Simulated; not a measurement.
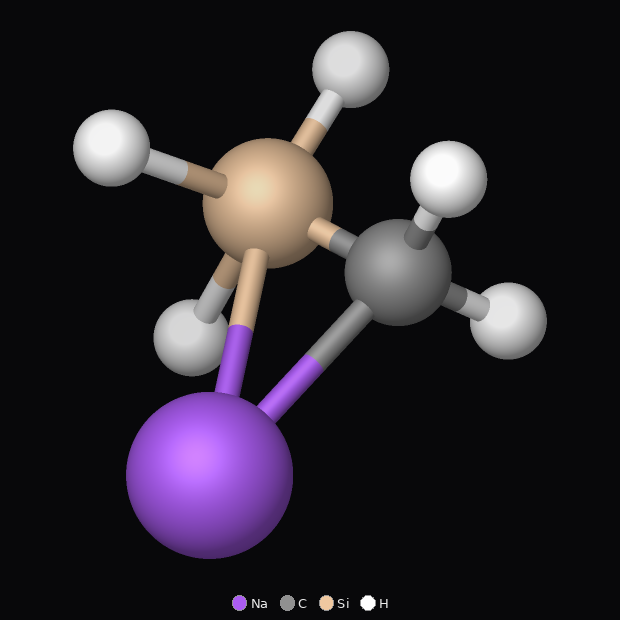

The structure as it stands in the input.

The calculation was set up as follows.

```yaml
crystal:
  periodic: [false, false, false]
  atoms:
    - {symbol: Na, position_ang: [-2.134103, 0.389016, 0.263263]}
    - {symbol: C, position_ang: [-0.072248, 0.347071, -0.691001]}
    - {symbol: Si, position_ang: [0.362736, -0.287773, 0.419830]}
    - {symbol: H, position_ang: [0.032130, -0.315004, -1.640188]}
    - {symbol: H, position_ang: [0.441416, 1.379849, -0.831851]}
    - {symbol: H, position_ang: [0.128974, 0.603986, 1.732923]}
    - {symbol: H, position_ang: [1.663770, -0.449604, 0.094489]}
    - {symbol: H, position_ang: [-0.422676, -1.667541, 0.652535]}
basis:
  gaussian: {orbitals: def2-SVP}
hamiltonian: {xc: pbe, dispersion: d4}
relax: {f_tol: 0.03, max_steps: 250}
```

Command:

```sh
dft run in.yaml --threads 2 --pin off --events-out ev --progress --plain --max-ram 4352MiB
```

What the program printed (its end):

```
mean field -13397.65404760 eV, -492.3547049934 hartree, gradient 7.6e-6 eV, S^2 0.000000; 1 other end points of the search recorded, 0 dependent functions left out
the calculation of the forces begins
reference -13397.65409687 eV, -492.3547068040 hartree; 18, 18 occupied and 54, 54 virtual orbitals, 819 factors
Total energy: -13397.79698940 eV, -492.3599580074 hartree
Atom 0 at    -2.525660     0.723267    -0.235508 Å, force     0.000648    -0.000362     0.000442 eV/Å
Atom 1 at    -0.287156     0.457154    -0.813751 Å, force     0.002630     0.003195    -0.008071 eV/Å
Atom 2 at     0.551420    -0.411909     0.584512 Å, force    -0.004252    -0.004779     0.012325 eV/Å
Atom 3 at    -0.239133    -0.126872    -1.758755 Å, force    -0.001313     0.001767     0.000304 eV/Å
Atom 4 at     0.145827     1.464131    -1.000690 Å, force    -0.001880    -0.000723    -0.000932 eV/Å
Atom 5 at     0.415232     0.374204     1.877834 Å, force     0.000530    -0.000741    -0.001282 eV/Å
Atom 6 at     2.040038    -0.724058     0.482980 Å, force     0.002677     0.000490    -0.002339 eV/Å
Atom 7 at    -0.100569    -1.755917     0.863379 Å, force     0.000960     0.001153    -0.000447 eV/Å
Dipole moment:    -1.370653     0.356276    -0.051770 e Å
```

A run of the calculation behind this (8 atoms in its input) took 16 s (wall time) on 2 threads of Arm Neoverse V2. The host was shared, so the time is rough. The program was a development build.
